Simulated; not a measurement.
# NaOs2: what a guessed cell relaxes into

The task: take a trial cell of NaOs2 to zero force and stress.

Computed with an electronic-structure code (DFT PBE, scalar-relativistic, plane waves, PAW, unless a step's input says otherwise).

2 further runs of the same task are left out: 1 that didn't finish, 1 set aside as unsound or not needed.

## (1) The starting structure

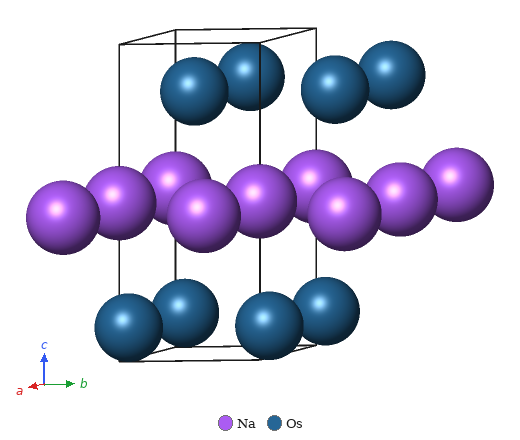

The starting structure, seen slightly off an axis (sodium purple, osmium blue). 2×2×1 cells are drawn. Atoms on the faces are drawn again on the opposite ones.

Coordinates:

```cif
data_structure
_symmetry_space_group_name_H-M 'P-3m1'
_symmetry_Int_Tables_number 164
_cell_length_a 3.2298
_cell_length_b 3.2298
_cell_length_c 7.2813
_cell_angle_alpha 90.000
_cell_angle_beta 90.000
_cell_angle_gamma 120.000
_cell_volume 65.78
loop_
_atom_site_label
_atom_site_type_symbol
_atom_site_symmetry_multiplicity
_atom_site_Wyckoff_symbol
_atom_site_fract_x
_atom_site_fract_y
_atom_site_fract_z
_atom_site_occupancy
Na1 Na 1 b 0.00000 0.00000 0.50000 1
Os1 Os 2 d 0.33333 0.66667 0.86361 1
```

A structure generator made this guess: close-packed layers stacked ABC|A (P-3m1, No. 164). Its size is a rough estimate.

## (2) A first look at the guess

Contents of input.yaml:

```yaml
crystal:
  lattice:
    - [3.22977164, 0.0, 0.0]
    - [-1.61488582, 2.79706429, 0.0]
    - [0.0, 0.0, 7.28132487]
  atoms:
    - { symbol: Na, position: [0.0, 0.0, 0.5] }
    - { symbol: Os, position: [0.33333333, 0.66666667, 0.8636136] }
    - { symbol: Os, position: [0.66666667, 0.33333333, 0.1363864] }
basis:
  ecutwfc: 420
kpoints:
  mp_grid: { grid: [6, 6, 4] }
hamiltonian:
  xc: pbe
scf:
  occupations: { method: gaussian, width: 0.1 }
  lower_state_search: "off"
output:
  forces: true
  stress: true
  eigenvalues: true
```

Started as:

```sh
dft run input.yaml --threads 1 --pin off --max-ram 2048MiB --backend cpu --events-out ev --progress --plain --runs-dir out
```

Output, cut to the lines that bear on the results:

```text
Warning: RAYON_NUM_THREADS=1 ignored (pool sized by the plan → 1); use --threads N
[...]
Pseudopotentials: kind: paw
Pseudopotential: Na, paw, valence charge 9, recommended cutoff 420 eV (normal), Na.paw
Pseudopotential: Os, paw, valence charge 16, recommended cutoff 420 eV (normal), Os.paw
Functional definition: PBE
[...]
Crystal: 3 atoms, lattice volume = 65.779 Å³
Basis set: ecut = 420 eV, 1321 PW (Γ), exchange–correlation on 48×48×100 points (8 copies of the dense FFT grid, shifted against one another)
Bands: 25, of which v1, the nominal top of the filled ones, is band 21 counted from 1 (20 counted from 0)
Symmetry: 12 space group operations
Space group: P-3m1 (ITA 164), of the structure as read, at distance tolerance 4.0e-5 Å
[...]
SCF iter   7: F=-24251.179321 eV  HF=-24251.179321 eV  |F-HF|=5.91e-9  |Δ(HF+E_count)|=   3.33e-8  Δρ=1.32e-5  dr2=8.61e-8  ethr=2.44e-10  ⟨swp⟩=3.3  Hψ=2351  notcnv=0
[...]
SCF converged after 7 iterations
Free energy (F): -24251.179321 eV
[...]
E sigma→0 (E₀):  -24251.160861 eV
Entropy (-TS):   -0.036921 eV (-12.307 meV/atom)
Fermi energy:    11.149454 eV
[...]
--- Forces (eV/Å), atoms counted from 1 ---
  atom   1  Na    -0.00000000     0.00000000     0.00000000
  atom   2  Os     0.00000000     0.00000000     2.31548429
  atom   3  Os    -0.00000000    -0.00000000    -2.31548429
[...]
--- Stress (GPa, compression-positive) ---
      -32.338793       0.000000      -0.000000
        0.000000     -32.338793       0.000000
       -0.000000       0.000000     -12.403240
  P = ⅓ Tr σ = -25.6936 GPa (-256.936 kbar)
--- Band table (eV; the first three rows and the last of 24) ---
[... band rows left out ...]
[...]
```

Wall time 2.1 s (1 thread of Arm Neoverse V1, shared host); peak memory 0.32 GiB.

The probe gives pressure -25.7 GPa, largest force 2.32 eV/Å, gap on this mesh none (metal). A cheap, loose relaxation comes first.

## (3) Coarse relaxation

input.yaml, as its differences from that of step 2:

```diff
@@ -22 +22,6 @@
   eigenvalues: true
+relax:
+  adjacent_minimum: "off"
+  f_tol: 0.04
+  max_steps: 70
+  cell: { stress_tol: 0.4 }
```

Started as:

```sh
dft run input.yaml --threads 1 --pin off --max-ram 2048MiB --backend cpu --events-out ev --progress --plain --runs-dir out
```

Output:

```text
Warning: RAYON_NUM_THREADS=1 ignored (pool sized by the plan → 1); use --threads N
Engine: dft, aarch64-unknown-linux-gnu
[... 4 set-up lines as earlier in the session ...]
  parameter kappa = 0.804
  parameter beta = 0.06672455060314922
  exchange = pbe_x(kappa = kappa, mu = beta*pi^2/3)
  correlation = pbe_c(beta = beta)
Crystal: 3 atoms, lattice volume = 65.779 Å³
Basis set: ecut = 420 eV, 1321 PW (Γ), exchange–correlation on 48×48×100 points (8 copies of the dense FFT grid, shifted against one another)
Bands: 25, of which v1, the nominal top of the filled ones, is band 21 counted from 1 (20 counted from 0)
[... 2 set-up lines as earlier in the session ...]
k-points: 24 of 144
Non-local potential: Na, projectors of the file, l = 0: 3, l = 1: 2, l = 2: 1
Non-local potential: Os, projectors of the file, l = 0: 3, l = 1: 2, l = 2: 2, l = 3: 1
PAW form: soft (Blöchl's): semilocal exchange-correlation on the pseudo side does not see the compensation charge
PAW one-centre angular grid: Na, 110 points (default); XC on 64 Gauss nodes
PAW one-centre angular grid: Os, 590 points (default); XC on 64 Gauss nodes
Initial density: superposition of atomic densities (neutral atoms: chi_scale 0, normalization atom), corrected by the library's trained network
Initial wavefunctions: pseudopotential atomic-orbital guess
Functional: x = pbe(κ = 0.804, μ = 0.2195149727645171), c = pbe(β = 0.06672455060314922)
SCF iter   1: F=—  HF=-24251.174690 eV  |F-HF|=—  |Δ(HF+E_count)|=         —  Δρ=7.27e-3  dr2=2.21e-2  ethr=1.77e-3  ⟨swp⟩=4.1  Hψ=2112  notcnv=0
preconditioner: auto → Kerker (q_TF=auto, 2.522 Å⁻¹)  [metal: Δε(μ)=0.011 eV  Ē_g=3.922 eV  σ=0.100 eV  W_gap=0.06  n_scr=22 (ndim 8)  ℏωp=18.9 eV  f_vac=0.001  D(μ)=7.26/eV (n_scr^D=94)]
SCF iter   2: F=—  HF=-24251.178392 eV  |F-HF|=—  |Δ(HF+E_count)|=   3.70e-3  Δρ=4.29e-3  dr2=1.03e-2  ethr=5.38e-5  ⟨swp⟩=1.5  Hψ=855  notcnv=0
SCF iter   3: F=—  HF=-24251.179371 eV  |F-HF|=—  |Δ(HF+E_count)|=   9.79e-4  Δρ=5.37e-4  dr2=5.88e-4  ethr=2.50e-5  ⟨swp⟩=1.8  Hψ=634  notcnv=0
SCF iter   4: F=—  HF=-24251.179343 eV  |F-HF|=—  |Δ(HF+E_count)|=   2.81e-5  Δρ=1.96e-4  dr2=7.62e-5  ethr=1.43e-6  ⟨swp⟩=1.8  Hψ=658  notcnv=0
SCF iter   5: F=—  HF=-24251.179323 eV  |F-HF|=—  |Δ(HF+E_count)|=   1.95e-5  Δρ=7.19e-5  dr2=1.28e-5  ethr=1.86e-7  ⟨swp⟩=2.2  Hψ=723  notcnv=0
SCF iter   6: F=—  HF=-24251.179321 eV  |F-HF|=—  |Δ(HF+E_count)|=   2.37e-6  Δρ=4.33e-5  dr2=1.25e-6  ethr=3.13e-8  ⟨swp⟩=2.1  Hψ=864  notcnv=0
SCF iter   7: F=-24251.179321 eV  HF=-24251.179321 eV  |F-HF|=6.44e-9  |Δ(HF+E_count)|=   3.39e-8  Δρ=1.33e-5  dr2=8.64e-8  ethr=2.44e-10  ⟨swp⟩=3.2  Hψ=2347  notcnv=0
SCF 1 converged in 7 iterations: F = -24251.179321 eV  dr2 = 8.64e-8
relax step   1: F+E_penalty+E_count = -24251.17932089 eV  Δ(F+E_penalty+E_count) = +0.000e0 eV  max|allowed force component| = 2.315e0 eV/Å  Δτ_max = 0.0000 Å  P = -25.694 GPa  Ω = 65.779 Å³  (7 SCF iters, dr2 threshold 1.00e-7 eV, accepted)
Crystal: 3 atoms, lattice volume = 58.754 Å³
Basis set: ecut = 420 eV, 1153 PW (Γ), exchange–correlation on 48×48×100 points (8 copies of the dense FFT grid, shifted against one another)
Initial density: handed on by an earlier stage of this run
Initial wavefunctions: those handed on with the density
iter 1 solved again at ethr=1.64e-3 eV; its pass at ethr=3.10e-3 eV (dr2=6.74e-1 eV) is discarded
SCF iter   1: F=—  HF=-24252.489620 eV  |F-HF|=—  |Δ(HF+E_count)|=         —  Δρ=1.92e-2  dr2=6.68e-1  ethr=1.64e-3  ⟨swp⟩=1.0  Hψ=3140  notcnv=0
preconditioner: auto → Kerker (q_TF=auto, 2.570 Å⁻¹)  [metal: Δε(μ)=0.035 eV  Ē_g=4.836 eV  σ=0.100 eV  W_gap=0.19  n_scr=22 (ndim 8)  ℏωp=20.0 eV  f_vac=0.000  D(μ)=4.52/eV (n_scr^D=50)]
SCF iter   2: F=—  HF=-24252.431741 eV  |F-HF|=—  |Δ(HF+E_count)|=   5.79e-2  Δρ=9.35e-3  dr2=2.42e-1  ethr=1.63e-3  ⟨swp⟩=1.0  Hψ=600  notcnv=0
SCF iter   3: F=—  HF=-24252.402762 eV  |F-HF|=—  |Δ(HF+E_count)|=   2.90e-2  Δρ=2.79e-3  dr2=1.54e-2  ethr=5.89e-4  ⟨swp⟩=1.9  Hψ=691  notcnv=0
SCF iter   4: F=—  HF=-24252.399208 eV  |F-HF|=—  |Δ(HF+E_count)|=   3.55e-3  Δρ=1.27e-3  dr2=2.27e-3  ethr=3.77e-5  ⟨swp⟩=2.1  Hψ=830  notcnv=0
SCF iter   5: F=—  HF=-24252.398667 eV  |F-HF|=—  |Δ(HF+E_count)|=   5.41e-4  Δρ=4.36e-4  dr2=1.58e-4  ethr=5.54e-6  ⟨swp⟩=2.0  Hψ=976  notcnv=0
SCF iter   6: F=—  HF=-24252.398632 eV  |F-HF|=—  |Δ(HF+E_count)|=   3.51e-5  Δρ=1.64e-4  dr2=2.46e-5  ethr=3.86e-7  ⟨swp⟩=2.0  Hψ=845  notcnv=0
SCF iter   7: F=—  HF=-24252.398632 eV  |F-HF|=—  |Δ(HF+E_count)|=   9.06e-8  Δρ=5.57e-5  dr2=1.03e-6  ethr=5.99e-8  ⟨swp⟩=1.8  Hψ=695  notcnv=0
SCF iter   8: F=-24252.398632 eV  HF=-24252.398632 eV  |F-HF|=7.20e-9  |Δ(HF+E_count)|=   2.37e-7  Δρ=1.00e-5  dr2=7.40e-8  ethr=7.32e-10  ⟨swp⟩=5.0  Hψ=2482  notcnv=0
SCF 2 converged in 8 iterations: F = -24252.398632 eV  dr2 = 7.40e-8
relax step   2: F+E_penalty+E_count = -24252.39863248 eV  Δ(F+E_penalty+E_count) = -1.219e0 eV  max|allowed force component| = 1.979e0 eV/Å  Δτ_max = 0.0934 Å  P = -11.680 GPa  Ω = 58.754 Å³  energy of the carried Pulay correction = +1.210e-3 eV  (8 SCF iters, dr2 threshold 3.00e-7 eV, accepted)
Crystal: 3 atoms, lattice volume = 53.565 Å³
Basis set: ecut = 420 eV, 1033 PW (Γ), exchange–correlation on 48×48×100 points (8 copies of the dense FFT grid, shifted against one another)
iter 1 solved again at ethr=4.00e-4 eV; its pass at ethr=3.10e-3 eV (dr2=1.64e-1 eV) is discarded
SCF iter   1: F=—  HF=-24253.364563 eV  |F-HF|=—  |Δ(HF+E_count)|=         —  Δρ=1.28e-2  dr2=1.62e-1  ethr=4.00e-4  ⟨swp⟩=1.0  Hψ=3368  notcnv=0
preconditioner: auto → Kerker (q_TF=auto, 2.609 Å⁻¹)  [metal: Δε(μ)=0.032 eV  Ē_g=5.205 eV  σ=0.100 eV  W_gap=0.18  n_scr=12 (ndim 8)  ℏωp=20.9 eV  f_vac=0.000  D(μ)=6.58/eV (n_scr^D=94)]
SCF iter   2: F=—  HF=-24253.344468 eV  |F-HF|=—  |Δ(HF+E_count)|=   2.01e-2  Δρ=7.38e-3  dr2=6.82e-2  ethr=3.96e-4  ⟨swp⟩=1.0  Hψ=600  notcnv=0
SCF iter   3: F=—  HF=-24253.332011 eV  |F-HF|=—  |Δ(HF+E_count)|=   1.25e-2  Δρ=1.37e-3  dr2=4.22e-3  ethr=1.66e-4  ⟨swp⟩=2.0  Hψ=701  notcnv=0
SCF iter   4: F=—  HF=-24253.331368 eV  |F-HF|=—  |Δ(HF+E_count)|=   6.43e-4  Δρ=6.58e-4  dr2=3.68e-4  ethr=1.03e-5  ⟨swp⟩=2.0  Hψ=819  notcnv=0
SCF iter   5: F=—  HF=-24253.331288 eV  |F-HF|=—  |Δ(HF+E_count)|=   7.96e-5  Δρ=2.34e-4  dr2=5.48e-5  ethr=8.98e-7  ⟨swp⟩=2.0  Hψ=951  notcnv=0
SCF iter   6: F=—  HF=-24253.331310 eV  |F-HF|=—  |Δ(HF+E_count)|=   2.16e-5  Δρ=5.21e-5  dr2=2.65e-6  ethr=1.34e-7  ⟨swp⟩=2.2  Hψ=829  notcnv=0
SCF iter   7: F=-24253.331310 eV  HF=-24253.331310 eV  |F-HF|=3.70e-8  |Δ(HF+E_count)|=   4.07e-7  Δρ=1.70e-5  dr2=1.95e-7  ethr=7.32e-10  ⟨swp⟩=5.4  Hψ=2352  notcnv=0
SCF 3 converged in 7 iterations: F = -24253.331310 eV  dr2 = 1.95e-7
relax step   3: F+E_penalty+E_count = -24253.33130957 eV  Δ(F+E_penalty+E_count) = -9.327e-1 eV  max|allowed force component| = 2.559e-1 eV/Å  Δτ_max = 0.0650 Å  P = -9.828 GPa  Ω = 53.565 Å³  energy of the carried Pulay correction = +2.196e-3 eV  (7 SCF iters, dr2 threshold 3.00e-7 eV, accepted)
[... 12 lines left out ...]
relax step   4: F+E_penalty+E_count = -24253.66273563 eV  Δ(F+E_penalty+E_count) = -3.314e-1 eV  max|allowed force component| = 9.966e-1 eV/Å  Δτ_max = 0.0117 Å  P = +5.158 GPa  Ω = 48.930 Å³  energy of the carried Pulay correction = +3.152e-3 eV  (7 SCF iters, dr2 threshold 3.00e-7 eV, accepted)
[... 11 lines left out ...]
relax step   5: F+E_penalty+E_count = -24253.69546278 eV  Δ(F+E_penalty+E_count) = -3.273e-2 eV  max|allowed force component| = 1.410e-1 eV/Å  Δτ_max = 0.0010 Å  P = -0.861 GPa  Ω = 50.607 Å³  energy of the carried Pulay correction = +2.797e-3 eV  (6 SCF iters, dr2 threshold 3.00e-7 eV, accepted)
[... 12 lines left out ...]
relax step   6: F+E_penalty+E_count = -24253.70652024 eV  Δ(F+E_penalty+E_count) = -1.106e-2 eV  max|allowed force component| = 7.285e-2 eV/Å  Δτ_max = 0.0082 Å  P = -0.037 GPa  Ω = 50.013 Å³  energy of the carried Pulay correction = +2.922e-3 eV  (6 SCF iters, dr2 threshold 3.00e-7 eV, accepted)
[... 11 lines left out ...]
relax step   7: F+E_penalty+E_count = -24253.70651981 eV  Δ(F+E_penalty+E_count) = +4.336e-7 eV  max|allowed force component| = 6.746e-2 eV/Å  Δτ_max = 0.0057 Å  P = +0.165 GPa  Ω = 49.803 Å³  energy of the carried Pulay correction = +2.966e-3 eV  (6 SCF iters, dr2 threshold 3.00e-7 eV, rejected (line search))
[... 11 lines left out ...]
relax step   8: F+E_penalty+E_count = -24253.70677722 eV  Δ(F+E_penalty+E_count) = -2.570e-4 eV  max|allowed force component| = 2.900e-3 eV/Å  Δτ_max = 0.0024 Å  P = -0.025 GPa  Ω = 49.945 Å³  energy of the carried Pulay correction = +2.936e-3 eV  (7 SCF iters, accepted)
Basis set: ecut = 420 eV, 979 PW (Γ), exchange–correlation on 40×40×108 points (8 copies of the dense FFT grid, shifted against one another)
Initial wavefunctions: pseudopotential atomic-orbital guess (no wavefunctions were taken with the density)
iter 1 solved again at ethr=2.28e-7 eV; its pass at ethr=3.10e-3 eV (dr2=9.36e-5 eV) is discarded
SCF iter   1: F=—  HF=-24253.702799 eV  |F-HF|=—  |Δ(HF+E_count)|=         —  Δρ=5.94e-4  dr2=2.10e-5  ethr=2.28e-7  ⟨swp⟩=3.0  Hψ=3693  notcnv=0
preconditioner: auto → Kerker (q_TF=auto, 2.640 Å⁻¹)  [metal: Δε(μ)=0.016 eV  Ē_g=11.221 eV  σ=0.100 eV  W_gap=0.09  n_scr=12 (ndim 8)  ℏωp=25.2 eV  f_vac=0.000  D(μ)=3.87/eV (n_scr^D=50)]
SCF iter   2: F=—  HF=-24253.702862 eV  |F-HF|=—  |Δ(HF+E_count)|=   6.33e-5  Δρ=3.11e-4  dr2=5.55e-6  ethr=5.13e-8  ⟨swp⟩=1.9  Hψ=1033  notcnv=0
SCF iter   3: F=—  HF=-24253.702874 eV  |F-HF|=—  |Δ(HF+E_count)|=   1.14e-5  Δρ=1.35e-5  dr2=2.17e-8  ethr=1.35e-8  ⟨swp⟩=2.7  Hψ=1073  notcnv=0
SCF iter   4: F=—  HF=-24253.702882 eV  |F-HF|=—  |Δ(HF+E_count)|=   7.94e-6  Δρ=3.23e-6  dr2=2.73e-9  ethr=5.30e-11  ⟨swp⟩=2.2  Hψ=907  notcnv=0
iter 5 did not close the SCF: its close was put off for the readings that it lacked (scf_convergence_deferred on its scf_iter line)
SCF iter   5: F=-24253.702882 eV  HF=-24253.702882 eV  |F-HF|=2.73e-10  |Δ(HF+E_count)|=  2.36e-10  Δρ=7.87e-7  dr2=5.28e-10  ethr=6.66e-12  ⟨swp⟩=2.0  Hψ=847  notcnv=0
SCF iter   6: F=-24253.702882 eV  HF=-24253.702882 eV  |F-HF|=1.96e-10  |Δ(HF+E_count)|=  7.28e-12  Δρ=2.86e-7  dr2=2.57e-10  ethr=1.29e-12  ⟨swp⟩=2.0  Hψ=1797  notcnv=0
SCF 9 converged in 6 iterations: F = -24253.702882 eV  dr2 = 2.57e-10
relax step   9: F+E_penalty+E_count = -24253.70288151 eV  Δ(F+E_penalty+E_count) = +3.896e-3 eV  max|allowed force component| = 1.743e-3 eV/Å  Δτ_max = 0.0000 Å  P = -0.015 GPa  Ω = 49.945 Å³  stress off target by 2.21e-2 GPa  SCF on the basis re-selected at this cell (its energy is not comparable with the rows above)  (6 SCF iters)
basis re-selected at this cell: Δ(F+E_penalty+E_count) = +3.896e-3 eV, ΔP = +0.009 GPa vs the last step (what re-selecting the basis moved, of the pressure what is left beyond the Pulay correction that the steps carried, after the strain that the cell walked since its last selection, with what the two solves' SCF thresholds leave and, on support functions, any second-order correction that the steps lacked; it is no measure of the basis error at this ecutwfc). The dense FFT grid was sized anew with the basis: this SCF ran on 20×20×54 points, the steps before it on 24×24×50, so part of this shift can come from that change (see relax.cell in the input reference). This SCF's stress stands 2.21e-2 GPa from its target on what of the cell is left free (relax.cell.stress_tol is 4.00e-1 GPa) and its largest allowed force component is 1.74e-3 eV/Å (relax.f_tol is 4.00e-2 eV/Å): within both
SCF converged after 6 iterations
Free energy (F): -24253.702882 eV
Harris-Foulkes:  -24253.702882 eV  (|F-HF|=1.96e-10)
Internal energy: -24253.683519 eV  (E = F + TS)
E sigma→0 (E₀):  -24253.693200 eV
Entropy (-TS):   -0.019362 eV (-6.454 meV/atom)
Fermi energy:    16.328946 eV
--- Per-component energies (eV) ---
  E_band       = -538.828664
  E_kinetic    = 1243.247293
  E_local      = -4349.245794  (includes V_loc(G=0)·N_el)
  E_nonlocal   = 111.905577
  E_hartree    = 1764.847106
  E_xc         = -571.032955
  E_vxc        = -616.325725  (∫ρ·V_xc dr)
  E_paw        = -18286.364519  (= ΣΔE_a)
  E_vpaw       = -458.104743  (= ΣTr[D̂ρ^β])
  E_aug_tail   = -0.000178  (compensation charges beyond the density's cutoff)
  E_ewald      = -4167.040048
  E_smearing   = -0.019362  (= −TS)
  E_closure    = 0.000000  (closes the sum)
  Σ components = -24253.702882   (vs F -24253.702882, Δ=0.00e0)
--- Forces (eV/Å), atoms counted from 1 ---
  atom   1  Na     0.00000000     0.00000000     0.00000000
  atom   2  Os     0.00000000     0.00000000     0.00174299
  atom   3  Os    -0.00000000    -0.00000000    -0.00174299
  max |Σ_I F_I| component: 4.63e-18 eV/Å
--- Stress (GPa, compression-positive) ---
       -0.022086       0.000000      -0.000000
        0.000000      -0.022086      -0.000000
       -0.000000      -0.000000      -0.002135
  P = ⅓ Tr σ = -0.0154 GPa (-0.154 kbar)
--- Band table (eV; the first three rows and the last of 24) ---
  k-point 0: bands = ["-70.1180", "-70.0332", "-36.4709", "-29.8701", "-29.2359", "-29.2359", "-29.1316", "-29.1033", "-29.1033", "-8.2941", "-8.2331", "-8.2331", "6.9172", "8.9226", "12.4785", "13.4163", "13.4546", "13.4546", "13.6858", "13.6858", "14.5891", "16.2036", "16.2036", "17.9279", "17.9279"]
  k-point 1: bands = ["-70.1180", "-70.0333", "-36.4709", "-29.8702", "-29.2359", "-29.2359", "-29.1316", "-29.1033", "-29.1033", "-8.2943", "-8.2331", "-8.2331", "6.9544", "8.8962", "12.1196", "13.4545", "13.4545", "13.4662", "13.6861", "13.6861", "15.2498", "16.2044", "16.2044", "17.9262", "17.9262"]
  k-point 2: bands = ["-70.1180", "-70.0332", "-36.4709", "-29.8702", "-29.2359", "-29.2359", "-29.1314", "-29.1033", "-29.1033", "-8.2944", "-8.2331", "-8.2331", "6.9934", "8.8672", "11.8671", "13.4543", "13.4543", "13.4829", "13.6864", "13.6864", "15.9927", "16.2053", "16.2053", "17.9245", "17.9245"]
  k-point 23: bands = ["-70.0175", "-70.0175", "-36.4022", "-29.7889", "-29.7889", "-29.7765", "-29.5124", "-29.2547", "-29.2547", "-8.5356", "-8.5356", "-8.1998", "10.8387", "11.5231", "11.5231", "13.0402", "13.4285", "13.4285", "13.8241", "16.4518", "17.0047", "17.0047", "21.0212", "21.0212", "22.0203"]
--- Relaxed structure (8 steps of the walk, 7 accepted, 1 SCFs on fresh bases) ---
  F+E_penalty+E_count = -24253.70288151 eV   max|allowed force component| = 1.743e-3 eV/Å   (the final SCF, on the basis selected at the relaxed cell)
  cell:  # Å, volume = 49.9452 Å³
    - [2.7571619153549194, -1.335476256733602e-32, -1.2481382679363546e-17]
    - [-1.3785809576774597, 2.387772261044321, 6.240691339681777e-18]
    - [-2.813852254071707e-17, 1.522744948623826e-32, 7.58644708095656]
  atoms:
    - { symbol: Na, position: [-1.5407439555097887e-33, 5.164155374618692e-35, 0.5] }
    - { symbol: Os, position: [0.33333333333333326, 0.6666666666666665, 0.8645955836296403] }
    - { symbol: Os, position: [0.6666666666666666, 0.33333333333333326, 0.13540441637035974] }
```

It took 20 s on 1 thread of Arm Neoverse V1, shared host; peak memory 0.34 GiB.

Relaxation path:

| step | energy from step 1 (eV/cell) | largest force component (eV/Å) | pressure (GPa) | volume (Å³) |
| --- | --- | --- | --- | --- |
| 1 | 0.0000 | 2.3155 | -25.69 | 65.78 |
| 2 | -1.2193 | 1.9794 | -11.68 | 58.75 |
| 3 | -2.1520 | 0.2559 | -9.83 | 53.56 |
| 4 | -2.4834 | 0.9966 | 5.16 | 48.93 |
| 5 | -2.5161 | 0.1410 | -0.86 | 50.61 |
| 6 | -2.5272 | 0.0729 | -0.04 | 50.01 |
| 7 | -2.5272 | 0.0675 | 0.17 | 49.80 |
| 8 | -2.5275 | 0.0029 | -0.02 | 49.95 |
| 9 | -2.5236 | 0.0017 | -0.02 | 49.95 |

Step 1 is the start. Step 9 repeats the geometry before it on a plane-wave basis chosen anew for that cell, so its energy need not be comparable with the rows above. Step 7 was tried and not accepted.

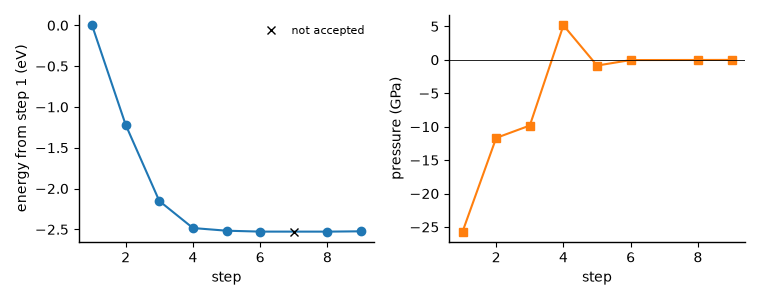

Energy and pressure along the relaxation.

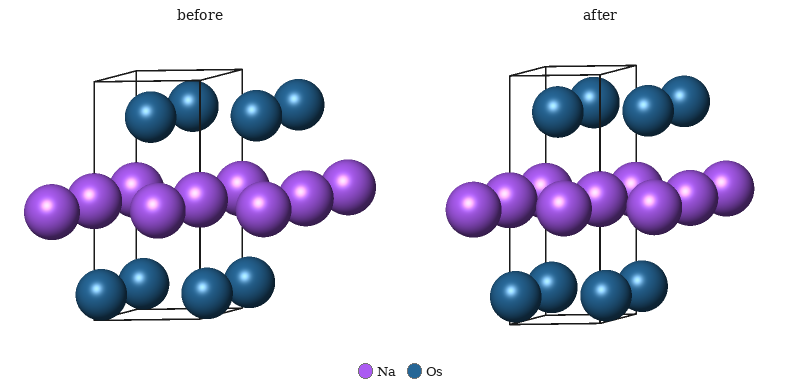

The structure before (left) and after (right) the relaxation, drawn at the same scale.

|  | before | after | change |
| --- | --- | --- | --- |
| a (Å) | 3.230 | 2.757 | -14.6 % |
| b (Å) | 3.230 | 2.757 | -14.6 % |
| c (Å) | 7.281 | 7.586 | +4.2 % |
| volume (Å³/atom) | 21.93 | 16.65 | -24.1 % |
| shortest distance (Å) | 2.724 | 2.599 | -4.6 % |
| space group (0.01 Å) | P-3m1 | P-3m1 | same |

Forces and stress were held to the start's 12 operations: a distortion of lower symmetry was not tested.

(Continued in part 2 of 4.)
